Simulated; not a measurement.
## Electronic structure of CH5ClGeO2 (SMILES C[O][GeH]([OH])[Cl]) in real space

```xyz
10

C    -1.0491   -1.2338   -0.3627
O     0.2585   -0.7768   -0.0837
Ge    0.5403    0.8478    0.5249
O     2.2716    1.0972    0.4754
Cl   -0.4646    2.2087   -0.8072
H    -1.6665   -1.2817    0.5423
H    -0.9637   -2.2417   -0.7726
H    -1.5534   -0.5988   -1.0984
H     0.0514    1.0922    1.9500
H     2.6587    0.8359   -0.3649
```

Geometry: PBE0-D4/def2-TZVP.

Method: RKS PBE0-D4/def2-TZVPP.

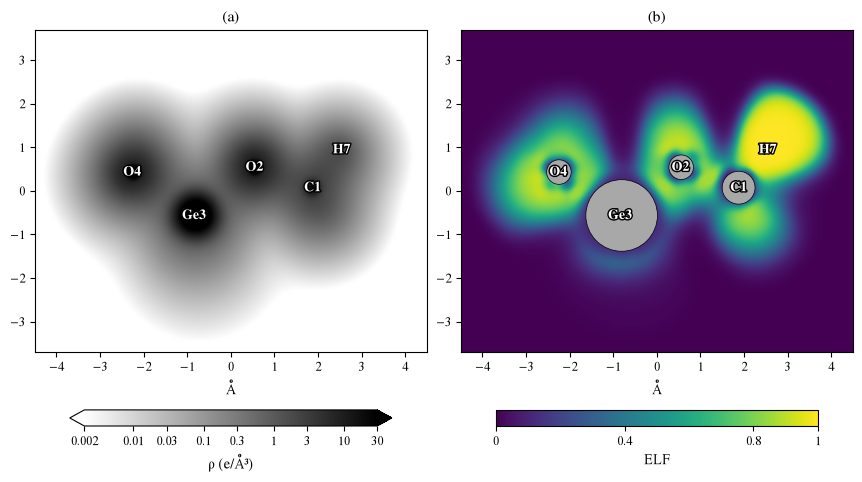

Figure 1. (a) electron density; (b) electron localisation function on the plane of atoms O2, Ge3 and O4. Grey discs cover the atomic cores in the ELF map.

**Interpret the plot.**

- The plane passes through C, O, Ge and H nuclei.
- C–O (1.41 Å): ρ at the midpoint is about 2 e/Å³, with its minimum of 1.7 e/Å³ about 0.5 Å from C; the ELF peaks at about 0.85 between the atoms: a polar covalent bond.
- Ge–O (1.75 Å): ρ is about 1.1 e/Å³ halfway; the ELF peaks at about 0.85 in the valence shell of O, 0.6 Å from its nucleus, and is about 0.35 at the midpoint.
- C–H (1.09 Å): ρ at the midpoint is about 2.1 e/Å³; the ELF climbs to about 1 towards the hydrogen, as it does in any bond to H: an ordinary covalent bond to hydrogen.
- The ELF also peaks beside O4 and O2, away from the bonds: lone-pair regions.

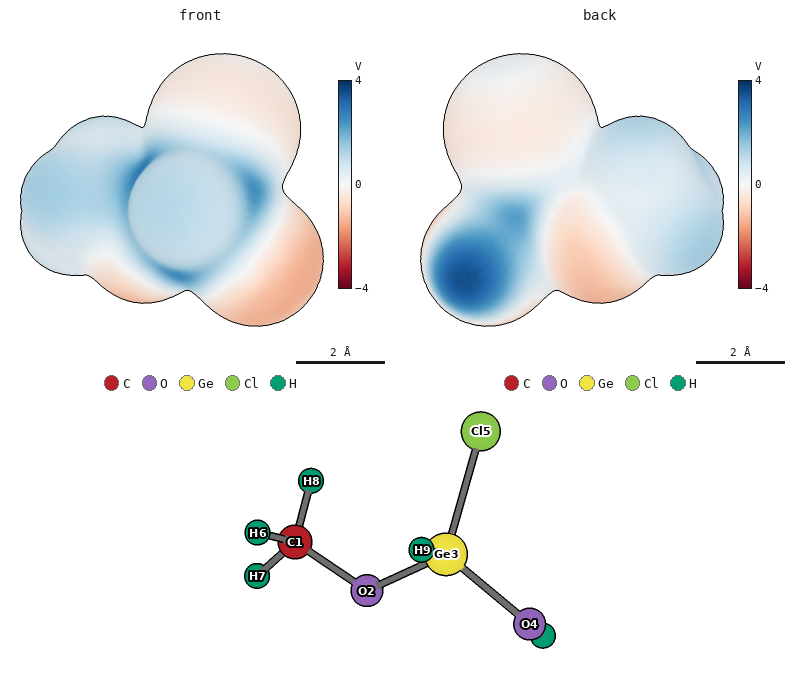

Figure 2. The molecular electrostatic potential painted on the density surface at 0.004 e/bohr³, seen from the front and from behind; red is negative and blue positive. The bare structure is drawn below in the same view.

**Where is the surface potential most negative and most positive?**

The most negative region (about −1.4 V) lies over O4, the most positive (about +3.4 V) over H10. Cl5 shows a σ-hole: about +0.2 V at the tip opposite its bond, against about −0.3 V on its flanks. O4 is a likely acceptor of a hydrogen bond.

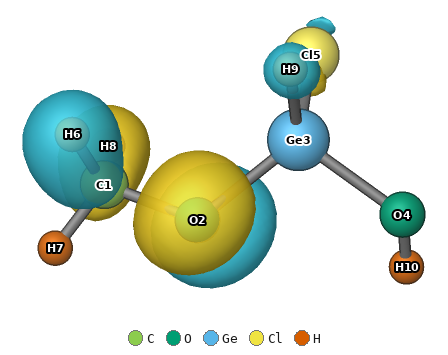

Figure 3. The HOMO at ±0.15 Å⁻³ᐟ² (yellow and cyan are the two phases), seen across its widest extent.

**Where does this orbital lie, and at what energy?**

It lies mainly on O2 (about 60 %), C1 (about 15 %), H6 (about 5 %), Ge3 (about 5 %) and H8 (about 5 %). Its energy is −8.43 eV.

Cost: a run of the PBE0-D4/def2-TZVPP single point behind this (10 atoms in its input) took 4 s on 4 threads of Intel Xeon Platinum 8259CL. Command: `dft run in.yaml --threads 4 --pin off --events-out ev --progress --plain --max-ram 10444MiB`. The host was shared with other jobs. The program was a development build.
